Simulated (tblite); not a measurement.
**IPEA1-xTB run of C2H4Cl2 (1,2-dichloroethane)**

What is the electronic atomisation energy of C2H4Cl2 (1,2-dichloroethane) at IPEA1-xTB? 

Program for the calculation: tblite 0.8.0.

14 further runs of the same task are left out: 14 set aside as unsound or not needed.

### 1 The structure to begin with

C2H4Cl2 has 8 atoms, charge 0, and is taken as a singlet. SMILES: `ClCCCl`. The shape is that of a GFN2-xTB optimisation. This is one conformer, not always the lowest.

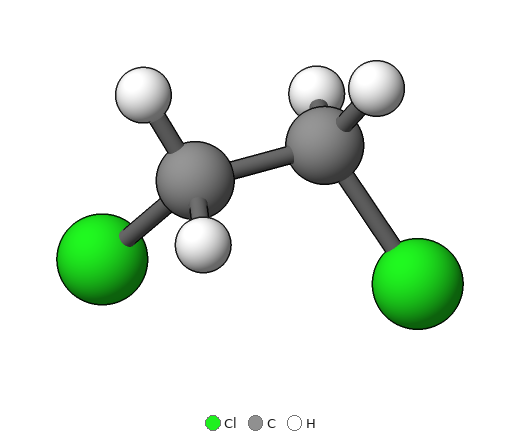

The structure, seen from a chosen angle (chlorine green, carbon grey, hydrogen white).

### 2 Energy and forces at IPEA1-xTB

The input, molecule.xyz:

```xyz
8
start geometry
Cl    -2.028120     0.118280    -0.477550
C     -0.456050     0.574790     0.233610
C      0.639070    -0.362970    -0.229280
Cl     0.401950    -2.000170     0.440230
H     -0.240860     1.592460    -0.093700
H     -0.571600     0.544470     1.316690
H      1.608600    -0.010130     0.124900
H      0.647020    -0.456730    -1.314900
```

The input, calc.py:

```python
import json
import numpy as np
from tblite.interface import Calculator
from tblite.interface import symbols_to_numbers

symbols = list(map(str, np.loadtxt("molecule.xyz", skiprows=2, usecols=0, dtype=str, ndmin=1)))
numbers = np.array(symbols_to_numbers(symbols))
positions = np.loadtxt("molecule.xyz", skiprows=2, usecols=(1, 2, 3), ndmin=2) / 0.5291772

calc = Calculator("IPEA1-xTB", numbers, positions, charge=0, uhf=0)
calc.set("verbosity", 0)
calc.set("accuracy", 0.1)
calc.add("spin-polarization", 1.0)
sp = calc.singlepoint()

print(f"Energy: {sp.get('energy') * 627.5095:.8f} kcal/mol")
eps = np.atleast_2d(sp.get("orbital-energies")) * 27.211386
occ = np.atleast_2d(sp.get("orbital-occupations"))
filled = occ.sum(axis=0) if eps.shape[0] == 1 else occ[0]
homo = np.nonzero(filled > 0.5)[0].max()
print(f"HOMO {eps[0, homo]:.4f} eV")
if homo + 1 < eps.shape[1]:
    print(f"LUMO {eps[0, homo + 1]:.4f} eV, gap {eps[0, homo + 1] - eps[0, homo]:.4f} eV")
mu = sp.get("dipole") * 2.541746
print(f"Dipole moment: {np.linalg.norm(mu):.4f} D, components " + " ".join(f"{c:.4f}" for c in mu))
q = sp.get("charges")
g = sp.get("gradient")
print("atom     charge      dE/dx        dE/dy        dE/dz   (Eh/bohr)")
for i, s in enumerate(symbols):
    print(f"{s:<2}{i + 1:<3} {q[i]:9.4f} {g[i, 0]:12.7f} {g[i, 1]:12.7f} {g[i, 2]:12.7f}")
print(f"gradient norm {np.linalg.norm(g):.6f} Eh/bohr")
out = {k: np.asarray(sp.get(k)).tolist() for k in ("energy", "gradient", "charges", "dipole", "orbital-energies", "orbital-occupations")}
out.update(symbols=symbols, positions=(positions * 0.529177210903).tolist())
json.dump(out, open("results.json", "w"))
```

The run is started by

```bash
$ python calc.py
```

What it wrote:

```text
Energy: -9931.75202953 kcal/mol
HOMO -12.6351 eV
LUMO -6.3284 eV, gap 6.3067 eV
Dipole moment: 4.4931 D, components 2.9375 3.3991 0.0676
atom     charge      dE/dx        dE/dy        dE/dz   (Eh/bohr)
Cl1     -0.1635   -0.0189692   -0.0033302   -0.0076213
C 2      0.0305    0.0059648    0.0098655    0.0049523
C 3      0.0305    0.0086177    0.0072118   -0.0046404
Cl4     -0.1634   -0.0006575   -0.0194161    0.0071530
H 5      0.0648    0.0017837    0.0024133    0.0000218
H 6      0.0681    0.0011989   -0.0002140    0.0024692
H 7      0.0648    0.0023844    0.0022285    0.0001452
H 8      0.0681   -0.0003228    0.0012412   -0.0024796
gradient norm 0.034610 Eh/bohr
```

It took 0.31 s on 1 thread of Intel Xeon at 2.70GHz, shared host.

### 3 The C atom: a single-point energy at IPEA1-xTB

The input, input.xyz:

```xyz
1

C      0.000000     0.000000     0.000000
```

The input, calc.py:

```python
# IPEA1-xTB single point
import json
import numpy as np
from tblite.interface import Calculator
from tblite.interface import symbols_to_numbers

symbols = list(map(str, np.loadtxt("input.xyz", skiprows=2, usecols=0, dtype=str, ndmin=1)))
numbers = np.array(symbols_to_numbers(symbols))
positions = np.loadtxt("input.xyz", skiprows=2, usecols=(1, 2, 3), ndmin=2) / 0.52917721

tb = Calculator("IPEA1-xTB", numbers, positions, charge=0, uhf=2)
tb.set("verbosity", 0)
tb.set("accuracy", 0.1)
tb.add("spin-polarization", 1.0)
sp = tb.singlepoint()

print(f"Energy: {sp.get('energy') * 27.211386:.8f} eV")
eps = np.atleast_2d(sp.get("orbital-energies")) * 27.211386
occ = np.atleast_2d(sp.get("orbital-occupations"))
filled = occ.sum(axis=0) if eps.shape[0] == 1 else occ[0]
homo = np.nonzero(filled > 0.5)[0].max()
print(f"HOMO {eps[0, homo]:.4f} eV")
if homo + 1 < eps.shape[1]:
    print(f"LUMO {eps[0, homo + 1]:.4f} eV, gap {eps[0, homo + 1] - eps[0, homo]:.4f} eV")
mu = sp.get("dipole") * 2.541746
print(f"Dipole moment: {np.linalg.norm(mu):.4f} D, components " + " ".join(f"{c:.4f}" for c in mu))
q = sp.get("charges")
print("Charges:", " ".join(f"{s}{i + 1}={c:+.4f}" for i, (s, c) in enumerate(zip(symbols, q))))
out = {k: np.asarray(sp.get(k)).tolist() for k in ("energy", "gradient", "charges", "dipole", "orbital-energies", "orbital-occupations")}
out.update(symbols=symbols, positions=(positions * 0.529177210903).tolist())
json.dump(out, open("results.json", "w"))
```

The run is started by

```bash
$ python calc.py
```

What it wrote:

```text
Energy: -52.77381760 eV
HOMO -11.0111 eV
LUMO -4.7289 eV, gap 6.2822 eV
Dipole moment: 0.0000 D, components 0.0000 0.0000 0.0000
Charges: C1=+0.0000
```

It took 0.31 s on 1 thread of Intel Xeon at 2.70GHz, shared host.

### 4 The Cl atom: the energy at IPEA1-xTB

The input, xtb_job.py:

```python
"""IPEA1-xTB single point with ASE"""
import json
import numpy as np
from ase import Atom, Atoms
from tblite.ase import TBLite
from ase.units import kcal, mol as mol_
from ase.units import Debye

molecule = Atoms([
    Atom("Cl", (0.000000, 0.000000, 0.000000)),
])
start = molecule.get_positions()

molecule.calc = TBLite(
    method="IPEA1-xTB",
    charge=0,
    multiplicity=2,
    accuracy=0.1,
    spin_polarization=1.0,
)
print(f"E: {molecule.get_potential_energy() / (kcal / mol_):.6f} kcal/mol")
print(f"Dipole: {np.linalg.norm(molecule.get_dipole_moment()) / Debye:.4f} D")
print("Charges:", np.round(molecule.get_charges(), 4))
json.dump(dict(energy=molecule.get_potential_energy(), forces=molecule.get_forces().tolist(), dipole=molecule.get_dipole_moment().tolist(), charges=molecule.get_charges().tolist(),
               symbols=molecule.get_chemical_symbols(), start=start.tolist(), final=molecule.positions.tolist()), open("results.json", "w"))
```

Run the same way, it converges to -4.28127 Eh (log not shown).

### 5 The H atom: a single-point energy at IPEA1-xTB

The input, geom.xyz:

```xyz
1
start geometry
H      0.000000     0.000000     0.000000
```

The input, script.py:

```python
"""IPEA1-xTB single point"""
import json
import numpy as np
from tblite.interface import Calculator
from tblite.interface import symbols_to_numbers

symbols = list(map(str, np.loadtxt("geom.xyz", skiprows=2, usecols=0, dtype=str, ndmin=1)))
numbers = np.array(symbols_to_numbers(symbols))
positions = np.loadtxt("geom.xyz", skiprows=2, usecols=(1, 2, 3), ndmin=2) / 0.5291772

tb = Calculator("IPEA1-xTB", numbers, positions, charge=0, uhf=1)
tb.set("accuracy", 0.1)
tb.add("spin-polarization", 1.0)
wfn = tb.singlepoint()

print(f"Energy: {wfn.get('energy'):.8f} Eh")
eps = np.atleast_2d(wfn.get("orbital-energies")) * 27.211386
occ = np.atleast_2d(wfn.get("orbital-occupations"))
filled = occ.sum(axis=0) if eps.shape[0] == 1 else occ[0]
homo = np.nonzero(filled > 0.5)[0].max()
print(f"HOMO {eps[0, homo]:.4f} eV")
if homo + 1 < eps.shape[1]:
    print(f"LUMO {eps[0, homo + 1]:.4f} eV, gap {eps[0, homo + 1] - eps[0, homo]:.4f} eV")
mu = wfn.get("dipole") * 2.541746
print(f"Dipole moment: {np.linalg.norm(mu):.4f} D, components " + " ".join(f"{c:.4f}" for c in mu))
q = wfn.get("charges")
print("Charges:", " ".join(f"{s}{i + 1}={c:+.4f}" for i, (s, c) in enumerate(zip(symbols, q))))
out = {k: np.asarray(wfn.get(k)).tolist() for k in ("energy", "gradient", "charges", "dipole", "orbital-energies", "orbital-occupations")}
out.update(symbols=symbols, positions=(positions * 0.529177210903).tolist())
json.dump(out, open("results.json", "w"))
```

Run the same way, it converges to -0.42249 Eh (log not shown).

### 6 What came out

Level: IPEA1-xTB.

```
                                     quantity         value
                       molecule: total energy  -15.82725 Eh
                      molecule: dipole moment        4.49 D
                        molecule: HOMO energy     -12.64 eV
                        molecule: LUMO energy      -6.33 eV
                      molecule: HOMO–LUMO gap       6.31 eV
           molecule: largest force on an atom    1.065 eV/Å
                         C atom: total energy   -1.93940 Eh
                        C atom: dipole moment        0.00 D
C atom: HOMO energy (as the program lists it)     -11.01 eV
C atom: LUMO energy (as the program lists it)      -4.73 eV
             C atom: largest force on an atom    0.000 eV/Å
                        Cl atom: total energy   -4.28127 Eh
                       Cl atom: dipole moment        0.00 D
            Cl atom: largest force on an atom    0.000 eV/Å
                         H atom: total energy   -0.42249 Eh
                        H atom: dipole moment        0.00 D
H atom: HOMO energy (as the program lists it)     -12.47 eV
             H atom: largest force on an atom    0.000 eV/Å
                electronic atomisation energy     46.149 eV
```

Taking the molecule apart into free atoms costs 46.15 eV (4453 kJ/mol), before zero-point energy and without spin-orbit coupling. The largest force (molecule) is 1.07 eV/Å: the shape isn't a stationary point for this species at this level. Tight-binding and semi-empirical models aren't fitted to free atoms, so this value can be far from the true one.
